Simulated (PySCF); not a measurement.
# NMR shielding calculation, with input and output: GeH$_{3}$Br$_{2}$ (charge −1)

- system: GeH$_{3}$Br$_{2}$, charge −1, SMILES [Br][GeH3-][Br]
- method: GIAO PBE0/pcSseg-1 NMR shielding, non-relativistic, gas phase (PySCF 2.14.0)

The geometry comes from this level: PBE0-D3(BJ)/ma-def2-SVP. Figures and captions count atoms from 1; the log counts them from 0 in places.

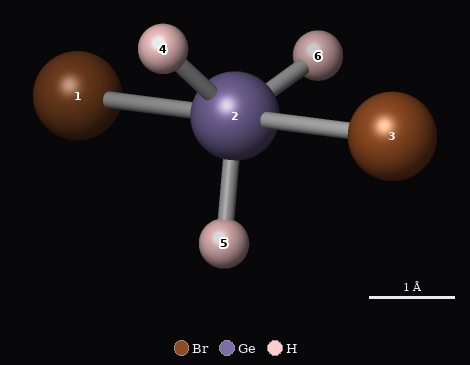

**Figure 1.** The structure as given in the input (ball-and-stick view, seen at a tilt; atoms are numbered from 1 in the order of the input). Sticks mark near contacts. Bond lengths as drawn: Br–Ge 2.63 Å and Ge–H 1.52 Å.

## Summary

| quantity | value |
| --- | --- |
| outcome | converged |
| total energy | −7225.632094 hartree |
| HOMO | −2.76 eV |
| LUMO | 4.45 eV |
| isotropic shielding, Br | 2710.2 ppm |
| isotropic shielding, Ge | 1641.8 ppm |
| isotropic shielding, H | 25.1 ppm |
| hardware | 1 CPU thread, shared host |
| wall time | 16 s |
| peak memory | 0.91 GiB |

## Notes

Spin–orbit coupling is left out, which matters for the heavy atoms.

## Input file
```
{"job": {"kind": "nmr", "xc": "PBE0", "basis": "pcSseg-1", "pop": false}, "charge": -1, "multiplicity": 1}
Br    -2.592057     0.452720     0.091425
Ge     0.009467     0.158142    -0.192072
Br     2.610597    -0.137451    -0.475640
H      0.176462     0.199983     1.322651
H     -0.216690    -1.174066    -0.897764
H      0.068504     1.448966    -1.000978
```

The first line tells a small driver script what to run in PySCF; the rest is the geometry in Å.

Launched with:
```bash
OMP_NUM_THREADS=1 python <driver script> task.json out
```

## The program's output
```
coarse grid: 29496 points
cycle   1  E = -7225.5544197033  dE = -3.316e+00  |g| = 1.247e+00  |ddm| = 2.320e+00
cycle   2  E = -7225.5523691295  dE =  2.051e-03  |g| = 9.154e-01  |ddm| = 1.226e+00
cycle   3  E = -7225.6237101949  dE = -7.134e-02  |g| = 2.764e-01  |ddm| = 7.677e-01
cycle   4  E = -7225.6320770808  dE = -8.367e-03  |g| = 3.093e-02  |ddm| = 1.947e-01
cycle   5  E = -7225.6321494466  dE = -7.237e-05  |g| = 5.325e-03  |ddm| = 1.890e-02
cycle   6  E = -7225.6321544696  dE = -5.023e-06  |g| = 1.036e-03  |ddm| = 7.820e-03
final grid: 55304 points
cycle   7  E = -7225.6320932168  dE =  4.564e-08  |g| = 1.368e-03  |ddm| = 3.224e-03
cycle   8  E = -7225.6320930524  dE =  1.644e-07  |g| = 1.790e-03  |ddm| = 3.421e-03
cycle   9  E = -7225.6320936154  dE = -5.630e-07  |g| = 1.422e-04  |ddm| = 1.688e-03
cycle  10  E = -7225.6320936181  dE = -2.637e-09  |g| = 2.253e-05  |ddm| = 1.236e-04
cycle  11  E = -7225.6320936182  dE = -9.277e-11  |g| = 4.028e-07  |ddm| = 2.652e-05
```

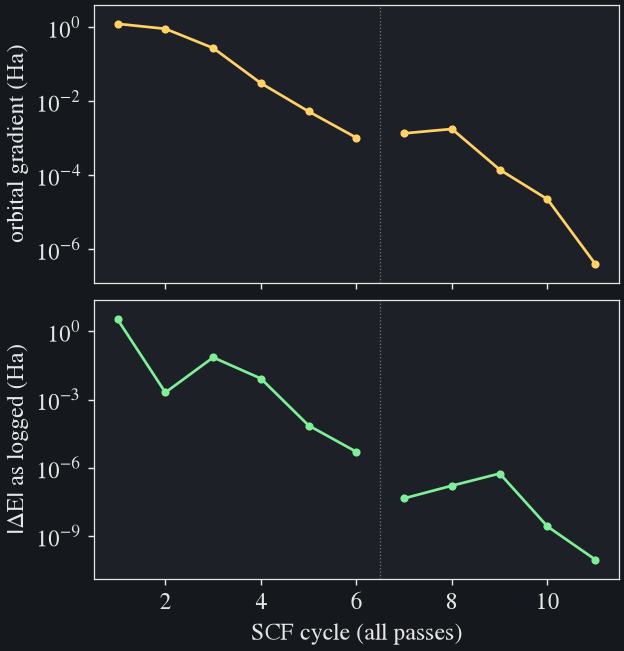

**Figure 2.** Convergence of the self-consistent field: orbital gradient and size of the energy change against the SCF cycle. The dotted line marks the change from a coarse to the final integration grid. The first 6 cycles use a coarse grid, the final grid takes over at cycle 7, and the field converges after 11 cycles in all.

```
converged SCF energy = -7225.6320936182

GIAO shielding tensors (ppm)
atom      isotropic    diamagn.    paramagn.     s11        s22        s33       span
  0 Br    2710.259    3124.501    -414.242   2562.785   2563.775   3004.217    441.432
  1 Ge    1641.750    2752.737   -1110.987   1506.639   1709.152   1709.459    202.820
  2 Br    2710.242    3124.479    -414.237   2562.892   2563.692   3004.141    441.249
  3 H       25.145      27.399      -2.254     14.454     27.307     33.674     19.220
  4 H       25.143      27.380      -2.237     14.449     27.311     33.671     19.222
  5 H       25.146      27.341      -2.195     14.458     27.305     33.676     19.219
```

Hardware used: one thread of Intel Xeon Platinum 8259CL. The machine was shared with other jobs.
